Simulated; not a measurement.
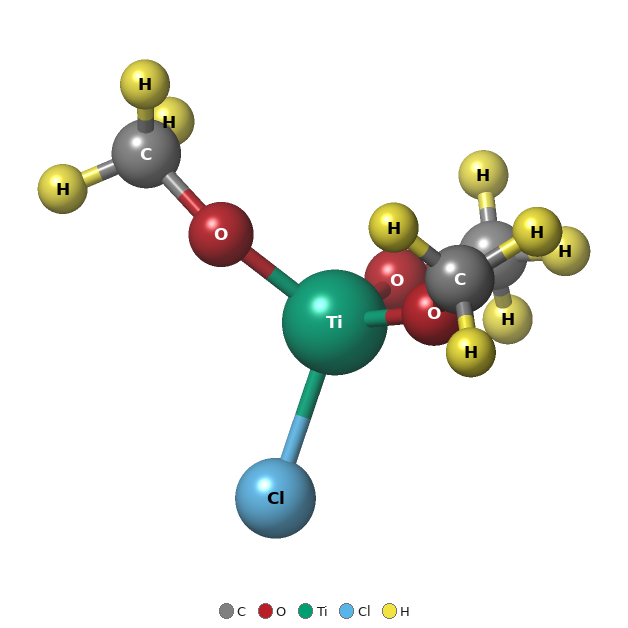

Starting geometry of the run.

Input file:

```yaml
crystal:
  periodic: [false, false, false]
  atoms:
    - {symbol: C, position_ang: [0.888371, 0.381940, 2.651839]}
    - {symbol: O, position_ang: [1.076715, 0.066690, 1.307872]}
    - {symbol: Ti, position_ang: [0.482665, -0.735761, -0.151932]}
    - {symbol: Cl, position_ang: [1.692571, -2.580088, -0.538797]}
    - {symbol: O, position_ang: [0.626419, 0.366562, -1.527505]}
    - {symbol: C, position_ang: [1.148269, 1.544329, -2.058177]}
    - {symbol: O, position_ang: [-1.215325, -1.177343, 0.071195]}
    - {symbol: C, position_ang: [-2.512742, -1.206693, -0.435714]}
    - {symbol: H, position_ang: [1.615710, -0.159195, 3.264616]}
    - {symbol: H, position_ang: [1.033368, 1.455707, 2.805710]}
    - {symbol: H, position_ang: [-0.120288, 0.111299, 2.981616]}
    - {symbol: H, position_ang: [1.629862, 2.146465, -1.280428]}
    - {symbol: H, position_ang: [1.888609, 1.307332, -2.828298]}
    - {symbol: H, position_ang: [0.346966, 2.133664, -2.514585]}
    - {symbol: H, position_ang: [-2.589450, -0.615208, -1.354225]}
    - {symbol: H, position_ang: [-3.210068, -0.801202, 0.303881]}
    - {symbol: H, position_ang: [-2.800754, -2.238899, -0.656969]}
basis:
  gaussian: {orbitals: "6-31G*"}
hamiltonian: {xc: {name: revPBE}}
md: {timestep: 1 fs, n_steps: 20, ensemble: nvt_langevin, temperature: 1500, initial_velocities: maxwell_boltzmann, friction: 0.01, seed: 673}
```

Command:

```sh
dft run in.yaml --threads 4 --pin off --events-out ev --progress --plain --max-ram 66560MiB --backend cpu
```

Result (its end):

```
mean field -45031.17439405 eV, -1654.8651357549 hartree, gradient 1.5e-5 eV, S^2 0.000000; 1 other end points of the search recorded, 0 dependent functions left out
the calculation of the forces begins
reference -45031.17448722 eV, -1654.8651391789 hartree; 45, 45 occupied and 118, 118 virtual orbitals, 1943 factors
md step    20: t =    20.00 fs  T =   978.0 K  F+E_penalty+E_count = -45031.17439405 eV  E_kin = 2.149052 eV  (37 SCF iters)
Total energy: -45031.17448722 eV, -1654.8651391789 hartree
Atom 0 at     1.249441     0.457062     2.603067 Å, force     1.198327    -5.020754     3.052248 eV/Å
Atom 1 at     1.215101    -0.050715     1.328006 Å, force    -1.805283     0.255077    -2.632844 eV/Å
Atom 2 at     0.472816    -0.747098    -0.206410 Å, force    -1.154191     0.519668     0.029979 eV/Å
Atom 3 at     1.617063    -2.706562    -0.614167 Å, force    -0.176404     0.435749    -0.028096 eV/Å
Atom 4 at     0.505456     0.422998    -1.687351 Å, force    -0.882289    -2.710259     3.481575 eV/Å
Atom 5 at     1.069811     1.587734    -2.110275 Å, force    -0.317341    -0.365532    -4.357366 eV/Å
Atom 6 at    -1.305222    -1.211942     0.078227 Å, force     3.584241     0.116081     0.154406 eV/Å
Atom 7 at    -2.617529    -1.194967    -0.245547 Å, force    -1.526883     0.942390    -1.983759 eV/Å
Atom 8 at     1.848038    -0.526397     3.118694 Å, force    -0.733476     2.804060    -0.254338 eV/Å
Atom 9 at     1.787406     1.350240     2.680566 Å, force     1.423620     1.726867    -0.020753 eV/Å
Atom 10 at     0.397477     0.533083     3.341769 Å, force    -0.575317    -0.105720    -1.415753 eV/Å
Atom 11 at     1.193328     2.438174    -1.446901 Å, force    -0.240957     0.352818     0.473086 eV/Å
Atom 12 at     1.992395     1.275315    -2.607076 Å, force     1.198410     0.479116     0.355520 eV/Å
Atom 13 at     0.479800     1.757545    -3.107066 Å, force     0.399783     1.155990     1.495174 eV/Å
Atom 14 at    -2.872415    -0.389031    -0.991271 Å, force     0.275964     0.007813     0.268107 eV/Å
Atom 15 at    -3.195877    -0.970857     0.628809 Å, force    -0.876409    -0.089485     0.982947 eV/Å
Atom 16 at    -2.990128    -2.095329    -0.768682 Å, force     0.208207    -0.503880     0.399866 eV/Å
Dipole moment:    -0.366363     0.841319     0.227598 e Å
```

The run converged.

Timing: the calculation behind this (17 atoms in its input) needed 53 s of wall time on 4 threads of AMD EPYC 7R13. The host was shared with other jobs. The program was a development build.
